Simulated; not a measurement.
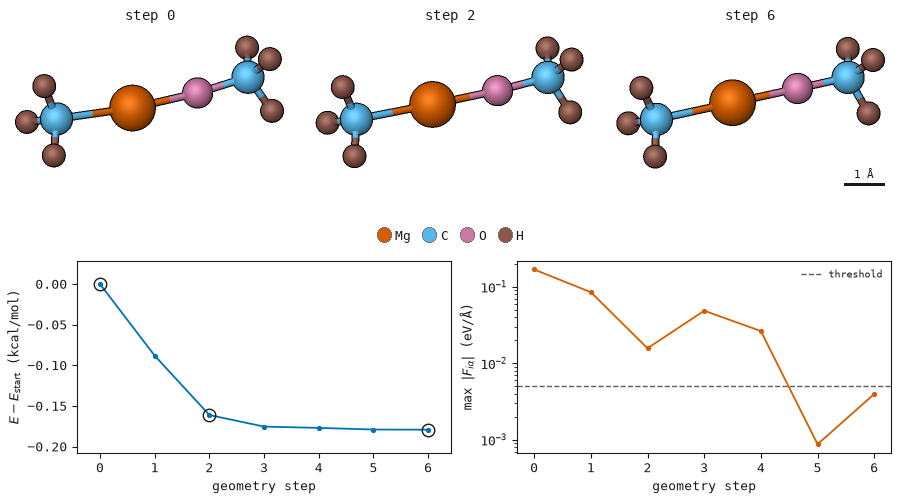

Frames of a relaxation of C₂H₆MgO, marked on the history of the run. A ball-and-stick model, seen at a tilt.

It is one of the separated products of a reaction.

Theory: RKS PBE0-D4/def2-TZVP.

The input:
```yaml
crystal:
  periodic: [false, false, false]
  atoms:
    - {symbol: Mg, position_ang: [0.151097, -0.237177, 0.546729]}
    - {symbol: C, position_ang: [0.576484, -1.693248, 1.959830]}
    - {symbol: O, position_ang: [-0.183609, 1.121683, -0.542843]}
    - {symbol: C, position_ang: [-0.409021, 2.250764, -1.293982]}
    - {symbol: H, position_ang: [-0.282250, -2.350696, 2.130683]}
    - {symbol: H, position_ang: [0.850177, -1.262855, 2.927907]}
    - {symbol: H, position_ang: [1.409499, -2.329146, 1.642793]}
    - {symbol: H, position_ang: [-1.405181, 2.678263, -1.104276]}
    - {symbol: H, position_ang: [-0.350451, 2.042588, -2.373437]}
    - {symbol: H, position_ang: [0.325089, 3.042485, -1.081074]}
basis:
  gaussian: {orbitals: def2-TZVP}
hamiltonian: {xc: pbe0, dispersion: d4}
relax: {f_tol: 0.005, max_steps: 200}
```

Run as
```bash
dft run in.yaml --threads 4 --pin off --events-out ev --progress --plain --max-ram 9574MiB
```

Describe the path.

Answer. The largest move after the best rigid fit is that of Mg1, 0.16 Å. By element the largest moves are Mg 0.16 Å, O 0.13 Å, H 0.11 Å, C 0.01 Å. Among the contacts that change: Mg1–O3 1.774 → 1.767 Å. Among the angles between lasting bonds that change: C2–Mg1–O3 174.6° → 180.0°, Mg1–O3–C4 174.8° → 180.0°. The energy falls by 0.18 kcal/mol in 6 geometry steps. The largest force component goes from 0.17 to 0.004 eV/Å. From step 0 to 2: Mg1 moves most (0.11 Å), energy −0.16 kcal/mol. From step 2 to 6: O3 moves most (0.06 Å), energy −0.02 kcal/mol.

Cost: the PBE0-D4/def2-TZVP relaxation behind this (10 atoms in its input) took 12 s (wall time) on 4 threads of Arm Neoverse V2. The host was shared, so the time is rough. The program was a development build.
